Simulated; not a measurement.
## Geometry relaxation of Al$_{3}$Rh$_{2}$ (part 1 of 2)

The run: geometry relaxation of Al$_{3}$Rh$_{2}$ (10 atoms in the cell). Method and program: DFT, revPBE, plane waves, PAW, no spin polarisation.

The structure was made by a generator, so it may or may not be a known phase. Figures and captions count atoms from 1; the log counts them from 0 in places.

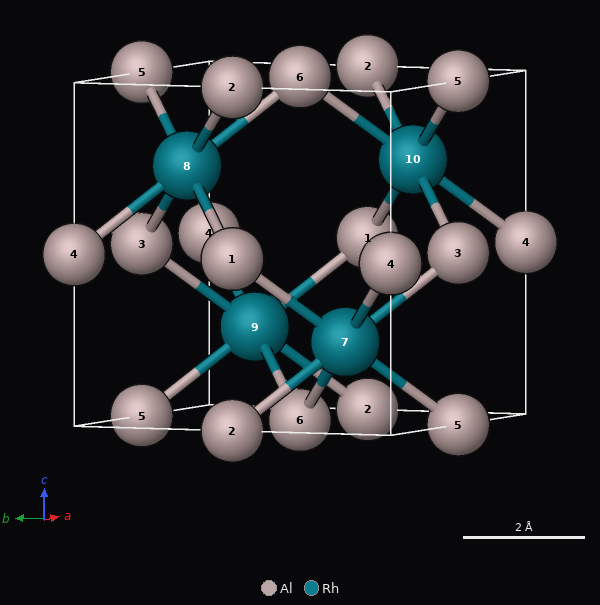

Figure 1. The starting structure (ball-and-stick view of the cell of the calculation, seen at an oblique angle; atoms are numbered from 1 in the order of the input). Near neighbours in the crystal (not all of them lie inside the picture): Al has 4 Rh at 2.48 Å; Rh has 6 Al at 2.48 Å.

**Input file**
```yaml
crystal:
  lattice:
    - [5.7348228068, 0.0, 0.0]
    - [0.0, 5.7348228068, 0.0]
    - [0.0, 0.0, 5.7348228068]
  atoms:
    - { symbol: Al, position: [0.0, 0.5, 0.5] }
    - { symbol: Al, position: [0.0, 0.5, 0.0] }
    - { symbol: Al, position: [0.5, 0.0, 0.5] }
    - { symbol: Al, position: [0.0, 0.0, 0.5] }
    - { symbol: Al, position: [0.5, 0.0, 0.0] }
    - { symbol: Al, position: [0.5, 0.5, 0.0] }
    - { symbol: Rh, position: [0.25, 0.25, 0.25] }
    - { symbol: Rh, position: [0.25, 0.75, 0.75] }
    - { symbol: Rh, position: [0.75, 0.75, 0.25] }
    - { symbol: Rh, position: [0.75, 0.25, 0.75] }
basis:
  ecutwfc: "400 eV"
  xc_grid: 4
kpoints:
  mp_grid: { grid: [8, 8, 8] }
hamiltonian:
  xc: revpbe
scf:
  occupations: { method: gaussian, width: 0.1 }
output:
  forces: true
  eigenvalues: true
  stress: true
relax:
  adjacent_minimum: "off"
  f_tol: 0.01
  max_steps: 80
  cell: { stress_tol: 0.05 }
```

Run as:
```bash
dft run input.yaml --threads 1 --pin off --max-ram 2560MiB --backend cpu --events-out ev --progress --plain --runs-dir out
```

**What the program printed**
```
Warning: basis.ecutwfc = 400 eV is below the records' recommended 420 eV, and the density's cutoff is lower with it unless basis.ecutrho_ratio is high enough to keep the records' density cutoff: compare with a run at a higher cutoff
Engine: dft, x86_64-unknown-linux-gnu
Pseudopotentials: kind: paw
Pseudopotential: Al, paw, valence charge 3, recommended cutoff 420 eV (normal), Al.paw
Pseudopotential: Rh, paw, valence charge 17, recommended cutoff 420 eV (normal), Rh.paw
Functional definition: revPBE
  parameter kappa = 1.245
  parameter beta = 0.06672455060314922
  exchange = pbe_x(kappa = kappa, mu = beta*pi^2/3)
  correlation = pbe_c(beta = beta)
Crystal: 10 atoms, lattice volume = 188.608 Å³
Basis set: ecut = 400 eV, 3407 PW (Γ), exchange–correlation on 160×160×160 points (64 copies of the dense FFT grid, shifted against one another)
Bands: 53, of which v1, the nominal top of the filled ones, is band 43 counted from 1 (42 counted from 0)
Symmetry: 48 space group operations
Space group: Pn-3m (ITA 224), of the structure as read, at distance tolerance 5.7e-5 Å
k-points: 35 of 512
Non-local potential: Al, projectors of the file, l = 0: 2, l = 1: 2, l = 2: 1
Non-local potential: Rh, projectors of the file, l = 0: 3, l = 1: 2, l = 2: 2, l = 3: 1
PAW form: soft (Blöchl's): semilocal exchange-correlation on the pseudo side does not see the compensation charge
PAW frozen core: Al, regenerated for the run's functional, and the local potential with it (the file was generated under x = pbe(κ = 0.804, μ = 0.2195149727645171), c = pbe(β = 0.06672455060314922))
PAW frozen core: Rh, regenerated for the run's functional, and the local potential with it (the file was generated under x = pbe(κ = 0.804, μ = 0.2195149727645171), c = pbe(β = 0.06672455060314922))
PAW one-centre angular grid: Al, 110 points (default); XC on 64 Gauss nodes
PAW one-centre angular grid: Rh, 590 points (default); XC on 64 Gauss nodes
Initial density: superposition of atomic densities (neutral atoms: chi_scale 0, normalization atom), corrected by the library's trained network
Initial wavefunctions: pseudopotential atomic-orbital guess
Functional: x = revpbe(κ = 1.245, μ = 0.2195149727645171), c = pbe(β = 0.06672455060314922)
SCF iter   1: F=—  HF=-28872.967932 eV  |F-HF|=—  |Δ(HF+E_count)|=         —  Δρ=9.73e-3  dr2=1.10e-1  ethr=1.77e-3  ⟨swp⟩=7.4  Hψ=7530  notcnv=0  defer=3
preconditioner: auto → Kerker (q_TF=auto, 2.394 Å⁻¹)  [metal: Δε(μ)=0.012 eV  Ē_g=5.380 eV  σ=0.100 eV  W_gap=0.07  n_scr=32 (ndim 8)  ℏωp=19.9 eV  f_vac=0.000  D(μ)=5.59/eV (n_scr^D=32)]
SCF iter   2: F=—  HF=-28872.948144 eV  |F-HF|=—  |Δ(HF+E_count)|=   1.98e-2  Δρ=4.26e-3  dr2=2.93e-2  ethr=1.28e-4  ⟨swp⟩=1.4  Hψ=2150  notcnv=0  defer=3
SCF iter   3: F=—  HF=-28872.940532 eV  |F-HF|=—  |Δ(HF+E_count)|=   7.61e-3  Δρ=8.93e-4  dr2=3.19e-3  ethr=3.41e-5  ⟨swp⟩=2.7  Hψ=2996  notcnv=0  defer=3
SCF iter   4: F=—  HF=-28872.939961 eV  |F-HF|=—  |Δ(HF+E_count)|=   5.71e-4  Δρ=3.31e-4  dr2=4.43e-4  ethr=3.71e-6  ⟨swp⟩=2.1  Hψ=2452  notcnv=0  defer=3
SCF iter   5: F=—  HF=-28872.939967 eV  |F-HF|=—  |Δ(HF+E_count)|=   6.49e-6  Δρ=1.24e-4  dr2=3.75e-5  ethr=5.15e-7  ⟨swp⟩=2.0  Hψ=2560  notcnv=0  defer=3
SCF iter   6: F=—  HF=-28872.940005 eV  |F-HF|=—  |Δ(HF+E_count)|=   3.83e-5  Δρ=4.23e-5  dr2=2.39e-6  ethr=4.36e-8  ⟨swp⟩=2.0  Hψ=2723  notcnv=0  defer=3
SCF iter   7: F=—  HF=-28872.940006 eV  |F-HF|=—  |Δ(HF+E_count)|=   1.02e-6  Δρ=1.37e-5  dr2=1.92e-7  ethr=2.78e-9  ⟨swp⟩=2.0  Hψ=2720  notcnv=0  defer=3
SCF iter   8: F=-28872.940006 eV  HF=-28872.940006 eV  |F-HF|=1.06e-9  |Δ(HF+E_count)|=   3.43e-9  Δρ=1.63e-6  dr2=6.95e-9  ethr=1.16e-10  ⟨swp⟩=10.6  Hψ=7318  notcnv=0
SCF 1 converged in 8 iterations: F = -28872.940006 eV  dr2 = 6.95e-9
  greatest PAW one-centre occupation: 1.000 electrons in one spin orbital (limit 2), on the Rh atom at site 9 (counted from 0), in its partial waves of l = 0
relax step   1: F+E_penalty+E_count = -28872.94000645 eV  Δ(F+E_penalty+E_count) = +0.000e0 eV  max|allowed force component| = 6.592e-18 eV/Å  Δτ_max = 0.0000 Å  P = +1.865 GPa  Ω = 188.608 Å³  (8 SCF iters, dr2 threshold 1.00e-7 eV, accepted)
Crystal: 10 atoms, lattice volume = 191.938 Å³
Basis set: ecut = 400 eV, 3431 PW (Γ), exchange–correlation on 160×160×160 points (64 copies of the dense FFT grid, shifted against one another)
Initial density: handed on by an earlier stage of this run
Initial wavefunctions: those handed on with the density
iter 1 solved again at ethr=5.79e-6 eV; its pass at ethr=3.10e-3 eV (dr2=4.98e-3 eV) is discarded
SCF iter   1: F=—  HF=-28872.959151 eV  |F-HF|=—  |Δ(HF+E_count)|=         —  Δρ=1.46e-3  dr2=5.98e-3  ethr=5.79e-6  ⟨swp⟩=1.5  Hψ=8329  notcnv=0
preconditioner: auto → Kerker (q_TF=auto, 2.387 Å⁻¹)  [metal: Δε(μ)=0.003 eV  Ē_g=5.285 eV  σ=0.100 eV  W_gap=0.01  n_scr=32 (ndim 8)  ℏωp=19.7 eV  f_vac=0.000  D(μ)=6.11/eV (n_scr^D=32)]
SCF iter   2: F=—  HF=-28872.958195 eV  |F-HF|=—  |Δ(HF+E_count)|=   9.55e-4  Δρ=6.00e-4  dr2=1.03e-3  ethr=5.79e-6  ⟨swp⟩=1.7  Hψ=2230  notcnv=0
SCF iter   3: F=—  HF=-28872.958025 eV  |F-HF|=—  |Δ(HF+E_count)|=   1.71e-4  Δρ=1.59e-4  dr2=8.40e-5  ethr=1.20e-6  ⟨swp⟩=2.4  Hψ=2591  notcnv=0
SCF iter   4: F=—  HF=-28872.958020 eV  |F-HF|=—  |Δ(HF+E_count)|=   4.42e-6  Δρ=4.73e-5  dr2=1.07e-5  ethr=9.77e-8  ⟨swp⟩=2.1  Hψ=2739  notcnv=0
iter 5 did not close the SCF: its close was put off for the readings that it lacked (scf_convergence_deferred on its scf_iter line)
SCF iter   5: F=-28872.958022 eV  HF=-28872.958022 eV  |F-HF|=5.66e-8  |Δ(HF+E_count)|=   1.80e-6  Δρ=1.58e-5  dr2=7.56e-7  ethr=1.24e-8  ⟨swp⟩=2.0  Hψ=2813  notcnv=0
SCF iter   6: F=-28872.958022 eV  HF=-28872.958022 eV  |F-HF|=9.56e-9  |Δ(HF+E_count)|=   2.83e-7  Δρ=4.20e-6  dr2=4.40e-8  ethr=8.79e-10  ⟨swp⟩=3.0  Hψ=6765  notcnv=0
SCF 2 converged in 6 iterations: F = -28872.958022 eV  dr2 = 4.40e-8
relax step   2: F+E_penalty+E_count = -28872.95802243 eV  Δ(F+E_penalty+E_count) = -1.802e-2 eV  max|allowed force component| = 1.920e-17 eV/Å  Δτ_max = 0.0000 Å  P = +0.094 GPa  Ω = 191.938 Å³  energy of the carried Pulay correction = -2.070e-3 eV  (6 SCF iters, dr2 threshold 1.00e-6 eV, accepted)
Crystal: 10 atoms, lattice volume = 192.119 Å³
iter 1 solved again at ethr=1.09e-8 eV; its pass at ethr=3.10e-3 eV (dr2=9.41e-6 eV) is discarded
SCF iter   1: F=—  HF=-28872.957969 eV  |F-HF|=—  |Δ(HF+E_count)|=         —  Δρ=7.70e-5  dr2=1.66e-5  ethr=1.09e-8  ⟨swp⟩=2.0  Hψ=8030  notcnv=0
preconditioner: auto → Kerker (q_TF=auto, 2.386 Å⁻¹)  [metal: Δε(μ)=0.010 eV  Ē_g=5.280 eV  σ=0.100 eV  W_gap=0.06  n_scr=32 (ndim 8)  ℏωp=19.7 eV  f_vac=0.000  D(μ)=6.18/eV (n_scr^D=32)]
SCF iter   2: F=—  HF=-28872.957966 eV  |F-HF|=—  |Δ(HF+E_count)|=   2.55e-6  Δρ=3.12e-5  dr2=2.77e-6  ethr=1.09e-8  ⟨swp⟩=2.6  Hψ=2661  notcnv=0
SCF iter   3: F=—  HF=-28872.957966 eV  |F-HF|=—  |Δ(HF+E_count)|=   4.08e-7  Δρ=8.87e-6  dr2=2.87e-7  ethr=3.22e-9  ⟨swp⟩=2.5  Hψ=2700  notcnv=0
SCF iter   4: F=—  HF=-28872.957966 eV  |F-HF|=—  |Δ(HF+E_count)|=   1.89e-9  Δρ=2.84e-6  dr2=4.06e-8  ethr=3.34e-10  ⟨swp⟩=2.0  Hψ=2711  notcnv=0
iter 5 did not close the SCF: its close was put off for the readings that it lacked (scf_convergence_deferred on its scf_iter line)
SCF iter   5: F=-28872.957966 eV  HF=-28872.957966 eV  |F-HF|=5.60e-10  |Δ(HF+E_count)|=   8.99e-9  Δρ=7.96e-7  dr2=1.66e-9  ethr=4.72e-11  ⟨swp⟩=2.0  Hψ=2812  notcnv=0
SCF iter   6: F=-28872.957966 eV  HF=-28872.957966 eV  |F-HF|=5.46e-11  |Δ(HF+E_count)|=  8.91e-10  Δρ=2.59e-7  dr2=1.43e-10  ethr=1.93e-12  ⟨swp⟩=2.0  Hψ=5279  notcnv=0
SCF 3 converged in 6 iterations: F = -28872.957966 eV  dr2 = 1.43e-10
  greatest PAW one-centre occupation: 1.000 electrons in one spin orbital (limit 2), on the Rh atom at site 8 (counted from 0), in its partial waves of l = 0
relax step   3: F+E_penalty+E_count = -28872.95796592 eV  Δ(F+E_penalty+E_count) = +5.652e-5 eV  max|allowed force component| = 3.118e-17 eV/Å  Δτ_max = 0.0000 Å  P = +0.003 GPa  Ω = 192.119 Å³  energy of the carried Pulay correction = -2.181e-3 eV  (6 SCF iters, dr2 threshold 2.22e-8 eV, accepted)
Initial wavefunctions: pseudopotential atomic-orbital guess (no wavefunctions were taken with the density)
iter 1 solved again at ethr=2.96e-7 eV; its pass at ethr=3.10e-3 eV (dr2=2.54e-4 eV) is discarded
SCF iter   1: F=—  HF=-28872.959565 eV  |F-HF|=—  |Δ(HF+E_count)|=         —  Δρ=1.70e-4  dr2=1.45e-6  ethr=2.96e-7  ⟨swp⟩=3.7  Hψ=12029  notcnv=0
SCF iter   2: F=—  HF=-28872.960116 eV  |F-HF|=—  |Δ(HF+E_count)|=   5.51e-4  Δρ=8.61e-5  dr2=3.59e-7  ethr=1.68e-9  ⟨swp⟩=2.0  Hψ=2759  notcnv=0
SCF iter   3: F=—  HF=-28872.960305 eV  |F-HF|=—  |Δ(HF+E_count)|=   1.89e-4  Δρ=1.95e-6  dr2=1.41e-9  ethr=4.17e-10  ⟨swp⟩=2.0  Hψ=2754  notcnv=0
SCF iter   4: F=—  HF=-28872.960304 eV  |F-HF|=—  |Δ(HF+E_count)|=   1.82e-6  Δρ=2.86e-7  dr2=1.48e-10  ethr=1.64e-12  ⟨swp⟩=2.0  Hψ=3395  notcnv=0
iter 5 did not close the SCF: its close was put off for the readings that it lacked (scf_convergence_deferred on its scf_iter line)
SCF iter   5: F=-28872.960304 eV  HF=-28872.960304 eV  |F-HF|=7.28e-12  |Δ(HF+E_count)|=  2.36e-10  Δρ=9.76e-8  dr2=3.37e-11  ethr=1.00e-12  ⟨swp⟩=1.0  Hψ=1855  notcnv=0
iter 6 did not close the SCF: its close was put off for the readings that it lacked (scf_convergence_deferred on its scf_iter line)
SCF iter   6: F=-28872.960304 eV  HF=-28872.960304 eV  |F-HF|=0.00e0  |Δ(HF+E_count)|=  1.46e-11  Δρ=4.05e-8  dr2=7.09e-12  ethr=1.00e-12  ⟨swp⟩=1.0  Hψ=1855  notcnv=0
iter 7 did not close the SCF: its close was put off for the readings that it lacked (scf_convergence_deferred on its scf_iter line)
SCF iter   7: F=-28872.960304 eV  HF=-28872.960304 eV  |F-HF|=0.00e0  |Δ(HF+E_count)|=    0.00e0  Δρ=1.11e-8  dr2=2.81e-13  ethr=1.00e-12  ⟨swp⟩=1.0  Hψ=1855  notcnv=0
iter 8 did not close the SCF: its close was put off for the readings that it lacked (scf_convergence_deferred on its scf_iter line)
SCF iter   8: F=-28872.960304 eV  HF=-28872.960304 eV  |F-HF|=7.28e-12  |Δ(HF+E_count)|=  7.28e-12  Δρ=5.49e-9  dr2=8.19e-14  ethr=1.00e-12  ⟨swp⟩=1.0  Hψ=1855  notcnv=0
SCF iter   9: F=-28872.960304 eV  HF=-28872.960304 eV  |F-HF|=3.64e-12  |Δ(HF+E_count)|=  7.28e-12  Δρ=7.89e-10  dr2=1.10e-15  ethr=1.00e-12  ⟨swp⟩=2.3  Hψ=4226  notcnv=0
SCF 4 converged in 9 iterations: F = -28872.960304 eV  dr2 = 1.10e-15
relax step   4: F+E_penalty+E_count = -28872.96030352 eV  Δ(F+E_penalty+E_count) = -2.338e-3 eV  max|allowed force component| = 3.138e-17 eV/Å  Δτ_max = 0.0000 Å  P = +0.014 GPa  Ω = 192.119 Å³  stress off target by 1.44e-2 GPa  SCF on the basis re-selected at this cell (its energy is not comparable with the rows above)  (9 SCF iters)
```

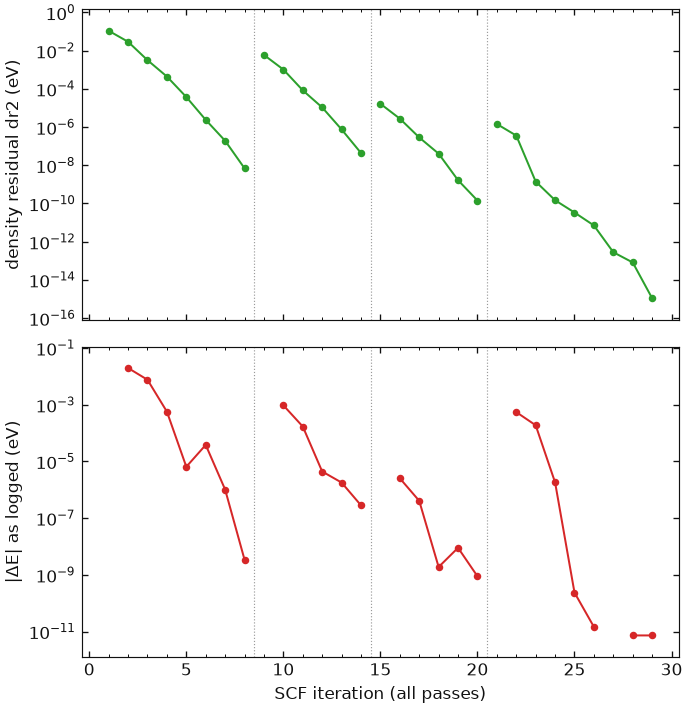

Figure 2. Convergence of the self-consistent field: density residual dr2 and size of the energy change against the SCF iteration. The dotted lines part the SCF passes of the relaxation: geometry steps, rejected trials and re-solves on a re-selected basis. The passes take 8, 6, 6 and 9 iterations.

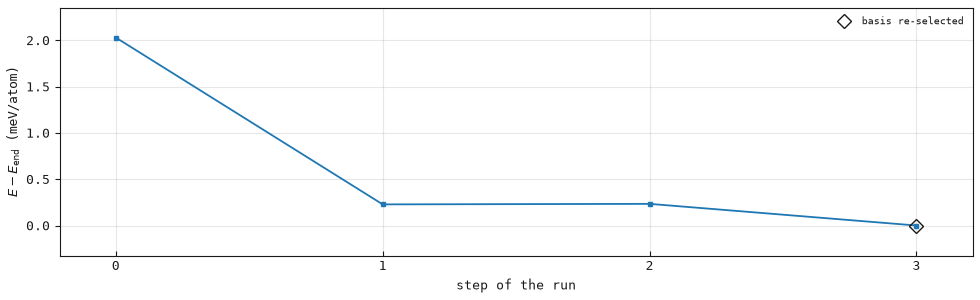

Figure 3. Progress of the relaxation, step by step (the first geometry is step 0 here and step 1 in the log).

Timing: the run behind this (10 atoms in its input) needed 79 s on one thread of AMD EPYC 7R43 (Zen 3), with a peak memory of 0.76 GiB. The host was shared with other jobs. The program was a development build.
